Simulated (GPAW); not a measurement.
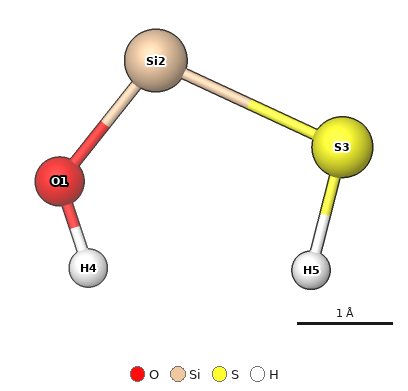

The input geometry (ball-and-stick view, seen at a tilt; atoms are numbered from 1 in the order of the input).

**Property calculation of SiH2SO**

System: SiH2SO.
Method: LDA (PW92)/real-space grid, RKS, scalar-relativistic datasets (GPAW 26.7.0).

The geometry comes from this level: PBE0-D4/def2-TZVP.

What the program printed
```
__  _  _
 | _ |_)|_||  |
 |__||  | ||/\| - 26.7.0

units:  Angstrom and eV
cores:  1
OpenMP: False

Versions:
  Python: 3.12.14
  ASE:    3.29.0
  Numpy:  2.5.5
  Scipy:  1.18.1
  Libxc:  7.0.0

Input parameters:
  mode=FD(),
  h=0.2,
  maxiter=100,
  xc=XC(name='LDA')

Diagonalizing LCAO Hamiltonian
Converting LCAO to fd mode
        .----------------------------.
       /|                            |
      / |                            |
     /  |                            |
    /   |                            |
   /    |                            |
  /     |                            |
 *      |                            |
 |      |             S              |
 |      |        Si   H              |
 |      |      O                     |
 |      |        H                   |
 |      .----------------------------.
 |     /                            /
 |    /                            /
 |   /                            /
 |  /                            /
 | /                            /
 |/                            /
 *----------------------------*

Atoms  # Å, Bohr magnetons
|   | symbol |        x |        y |        z |    initial magnetic moments |
|---|--------|----------|----------|----------|-----------------------------|
| 0 |      O | 4.500000 | 5.149200 | 4.500000 | ( 0.0000,  0.0000,  0.0000) |
| 1 |     Si | 4.737900 | 6.759400 | 4.746300 | ( 0.0000,  0.0000,  0.0000) |
| 2 |      S | 6.862400 | 6.926700 | 5.186100 | ( 0.0000,  0.0000,  0.0000) |
| 3 |      H | 5.205300 | 4.500000 | 4.558600 | ( 0.0000,  0.0000,  0.0000) |
| 4 |      H | 7.217700 | 5.631600 | 5.096500 | ( 0.0000,  0.0000,  0.0000) |

Unit cell  # Å
| periodic |         x |         y |        z |   lengths |    angles |
|----------|-----------|-----------|----------|-----------|-----------|
|       no | 11.717700 |  0.000000 | 0.000000 | 11.717700 | 90.000000 |
|       no |  0.000000 | 11.426700 | 0.000000 | 11.426700 | 90.000000 |
|       no |  0.000000 |  0.000000 | 9.686100 |  9.686100 | 90.000000 |

Number of symmetries: 1
Symmetry operations  # r_c * U_cc + t_c -> r_c
|   | kind |            matrix            |
|---|------|------------------------------|
| 0 |  E   |  1, 0, 0,  0, 1, 0,  0, 0, 1 |

BZ-sampling:
  Number of BZ points: 1
  Number of IBZ points: 1

  Monkhorst-Pack size: [1, 1, 1]
  Monkhorst-Pack shift: [0, 0, 0]

K-points  # in reciprocal-cell coordinates
|   |                                coordinates |     weight |
|---|--------------------------------------------|------------|
| 0 | (  0.00000000,   0.00000000,   0.00000000) | 1.00000000 |

Uniform wave function grid shape: (np.int64(59), np.int64(55), np.int64(47))
Spin-components: 1 (collinear spins)
Bands:           14
Projectors:      21
Spin-degeneracy: 2
Datatype:        float64

  Storage: CPU
  Wave functions: 17_081_680 bytes (17_081_680 per core)

Parallelization:
  kpt:    1
  domain: 1
  band:   1

Density:
  Valence electrons: 18.0
  Components: 1
  Grid points: [60 56 48]
  Charge: 0.0  # |e|

Potential:
  Grid points: [60 56 48]

species:
  O:
    name:    Oxygen
    Z:       8.0
    valence: 6
    core:    2
    charge:  0.0  # [|e|]
    file:    O.LDA.gz
    compensation charges:
      type: gauss
      rc: 0.21  # [Å]
      lmax: 2
    cutoffs:
      filter: 1.17  # [Å]
      core: 0.83  # [Å]
    projectors
    | kind |    occ | energy [eV] | rcut [Å] |
    |------|--------|-------------|----------|
    |   2s |  2.000 |     -23.752 |    0.688 |
    |   2p |  4.000 |      -9.195 |    0.598 |
    |    s |        |       3.459 |    0.688 |
    |    p |        |      18.016 |    0.598 |
    |    d |        |       0.000 |    0.619 |

    Using partial waves for O as LCAO basis

  Si:
    name:    Silicon
    Z:       14.0
    valence: 4
    core:    10
    charge:  0.0  # [|e|]
    file:    Si.LDA.gz
    compensation charges:
      type: gauss
      rc: 0.33  # [Å]
      lmax: 2
    cutoffs:
      filter: 1.86  # [Å]
      core: 2.06  # [Å]
    projectors
    | kind |    occ | energy [eV] | rcut [Å] |
    |------|--------|-------------|----------|
    |   3s |  2.000 |     -10.878 |    1.058 |
    |   3p |  2.000 |      -4.162 |    1.058 |
    |    s |        |      16.334 |    1.058 |
    |    p |        |      23.049 |    1.058 |
    |    d |        |       0.000 |    1.058 |

    Using partial waves for Si as LCAO basis

  S:
    name:    Sulfur
    Z:       16.0
    valence: 6
    core:    10
    charge:  0.0  # [|e|]
    file:    S.LDA.gz
    compensation charges:
      type: gauss
      rc: 0.24  # [Å]
      lmax: 2
    cutoffs:
      filter: 1.77  # [Å]
      core: 1.66  # [Å]
    projectors
    | kind |    occ | energy [eV] | rcut [Å] |
    |------|--------|-------------|----------|
    |   3s |  2.000 |     -17.278 |    0.974 |
    |   3p |  4.000 |      -7.106 |    0.979 |
    |    s |        |       9.933 |    0.974 |
    |    p |        |      20.105 |    0.979 |
    |    d |        |       0.000 |    0.900 |

    Using partial waves for S as LCAO basis

  H:
    name:    Hydrogen
    Z:       1.0
    valence: 1
    core:    0
    charge:  0.0  # [|e|]
    file:    H.LDA.gz
    compensation charges:
      type: gauss
      rc: 0.15  # [Å]
      lmax: 2
    cutoffs:
      filter: 0.85  # [Å]
      core: 0.53  # [Å]
    projectors
    | kind |    occ | energy [eV] | rcut [Å] |
    |------|--------|-------------|----------|
    |   1s |  1.000 |      -6.353 |    0.476 |
    |    s |        |      20.858 |    0.476 |
    |    p |        |       0.000 |    0.476 |

    Using partial waves for H as LCAO basis

Reference energy: -20735.463111  # eV

eigensolver:
  PPCG
  Converge bands: occupied
  niter=2

density mixing:
  MSR1-Mixer
  Pratt-step length: 0.05
  Maximum mixing coefficient: 0.75
  Old densities: 10
  SVD Regularization: 0.005
  Good broyden scale: 1.0
  Trust region scale: 1.0
  Backstep threshold: 4.0
  History deletion threshold: 6.0
  Fourier metric: weight=20.0, sigma=0.015

occupation numbers:
  # Zero width

FastPoissonSolver using
    Stencil: 6*3+1=19 point O(h^6) finite-difference Laplacian
    FFT axes: []
    FST axes: [np.int64(2), np.int64(1), np.int64(0)]

xc functional:
  name: None
interpolation: tri-quintic # 5. degree polynomial

Initialization done in: 2.590 s

convergence criteria:
- Maximum [total energy] change in last 3 cyles: 0.0005 eV / valence electron
- Maximum integral of absolute [dens]ity change: 0.0001 electrons / valence electron
- Maximum integral of absolute [eigenst]ate change: 4e-08 eV^2 / valence electron
maximum number of iterations: 100

SCF iterations
|iter     |     time |      energy | eigst |  dens |
|---------|----------|-------------|-------|-------|
|iter:   1| 00:00:04 |  -27.498978 | +0.96 |       |
|iter:   2| 00:00:05 |  -27.013686 | -0.04 | -0.75 |
|iter:   3| 00:00:06 |  -25.265336 | +0.22 | -0.79 |
|iter:   4| 00:00:08 |  -25.223687 | -0.53 | -1.26 |
|iter:   5| 00:00:09 |  -25.211673 | -1.32 | -1.57 |
|iter:   6| 00:00:10 |  -25.210726 | -2.04 | -2.13 |
|iter:   7| 00:00:12 |  -25.210777c| -3.05 | -2.65 |
|iter:   8| 00:00:13 |  -25.210794c| -3.90 | -3.12 |
|iter:   9| 00:00:14 |  -25.210796c| -4.71 | -3.74 |
|iter:  10| 00:00:16 |  -25.210796c| -5.34 | -4.20c|
|iter:  11| 00:00:17 |  -25.210796c| -6.04 | -4.75c|
|iter:  12| 00:00:18 |  -25.210796c| -6.63 | -5.17c|
|iter:  13| 00:00:20 |  -25.210796c| -7.26 | -5.61c|
|iter:  14| 00:00:21 |  -25.210796c| -7.49c| -5.97c|

Converged in 14 steps
SCF loop duration: 18.038 s (1.288 s/step)
Energy contributions relative to reference atoms: (reference = -20735.463111)

Energy contributions:
  Kinetic:          30.924967
  Coulomb:         -33.802288
  Zero:              0.802320
  External:          0.000000
  Xc:              -23.135796
  Entropy:           0.000000
  Spinorbit:         0.000000
  ----------------------------
  Free energy:     -25.210796
  Extrapolated:    -25.210796

dipole moment: (0.173974, -0.346276, -0.008599)  # |e|*Ang

Fermi level: -4.478
Eigenvalues  # (at kpt = [0.000, 0.000, 0.000])
| band index |      eig [eV] | occ [0-2] |
|------------|---------------|-----------|
|          0 |       -25.541 |     2.000 |
|          1 |       -18.444 |     2.000 |
|          2 |       -14.447 |     2.000 |
|          3 |       -11.331 |     2.000 |
|          4 |       -10.206 |     2.000 |
|          5 |        -9.245 |     2.000 |
|          6 |        -8.233 |     2.000 |
|          7 |        -6.964 |     2.000 |
|          8 |        -6.200 |     2.000 |
|          9 |        -2.756 |     0.000 |
|         10 |        -1.386 |     0.000 |
|         11 |        -1.184 |     0.000 |
|         12 |        -0.432 |     0.000 |
|         13 |         1.006 |     0.000 |

Gap: 3.445 eV
Transition (v -> c):
  (s=0, k=0, n=8, [0.00, 0.00, 0.00]) -> (s=0, k=0, n=9, [0.00, 0.00, 0.00])
No difference between direct/indirect transitions
vacuum-level: 0.000  # V
Energy = -25.21080 eV

Forces  # eV/Ang
|        x |        y |        z |
|----------|----------|----------|
| -0.50996 |  0.24686 | -0.18150 |  # O    0
|  0.06235 |  0.18664 |  0.03573 |  # Si   1
| -0.13612 |  0.30407 |  0.04013 |  # S    2
|  0.53252 | -0.49618 |  0.04163 |  # H    3
|  0.05261 | -0.33058 | -0.02341 |  # H    4

Force computation time: 0.092  # s
Forces (eV/Ang)
O    -0.5100    0.2469   -0.1815
Si    0.0624    0.1866    0.0357
S    -0.1361    0.3041    0.0401
H     0.5325   -0.4962    0.0416
H     0.0526   -0.3306   -0.0234
Dipole                  1.862 D
HOMO = -6.200 eV
LUMO = -2.756 eV
Gap: 3.445 eV
```

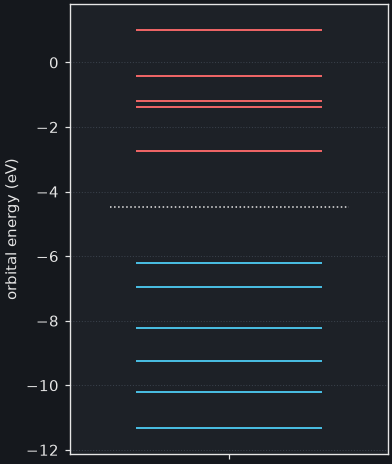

Orbital energies near the frontier; the dotted line parts filled from empty levels, and levels within 0.02 eV of each other stand side by side. Highest filled −6.20 eV, lowest empty −2.76 eV, 3.44 eV apart.

This output came from the following input.

Input file (sp.py)
```python
import numpy as np
from ase import Atoms
from ase.units import Debye
from gpaw import GPAW

# Set up the molecule
atoms = Atoms(['O', 'Si', 'S', 'H', 'H'],
    positions=[[ -1.194700,  -0.658900,  -0.325800],
               [ -0.956800,   0.951300,  -0.079500],
               [  1.167700,   1.118600,   0.360300],
               [ -0.489400,  -1.308100,  -0.267200],
               [  1.523000,  -0.176500,   0.270700]])
atoms.center(vacuum=4.5)

# Calculator
calc = GPAW(mode='fd', h=0.2, xc='LDA', maxiter=100, txt='-')
atoms.calc = calc

energy = atoms.get_potential_energy()
print(f'Energy = {energy:.5f} eV')
forces = atoms.get_forces()
print('Forces (eV/Ang)')
for symbol, f in zip(atoms.symbols, forces):
    print(f'{symbol:2} {f[0]:9.4f} {f[1]:9.4f} {f[2]:9.4f}')
dipole = atoms.get_dipole_moment() / Debye
print(f'Dipole                  {np.linalg.norm(dipole):.3f} D')
homo, lumo = calc.get_homo_lumo()
print(f'HOMO = {homo:.3f} eV')
print(f'LUMO = {lumo:.3f} eV')
print(f'Gap: {lumo - homo:.3f} eV')
```

Run as:
```bash
python sp.py > sp.log
```

Summary

```tsv
quantity	value
outcome	converged
energy relative to the program's reference atoms	−25.2108 eV
largest force	0.729 eV/Å
HOMO	−6.20 eV
LUMO	−2.76 eV
dipole moment	1.86 D
hardware	1 thread of Intel Xeon @ 2.70GHz, 189 GiB of memory available, shared host
wall time	22 s
peak memory	0.45 GiB
```
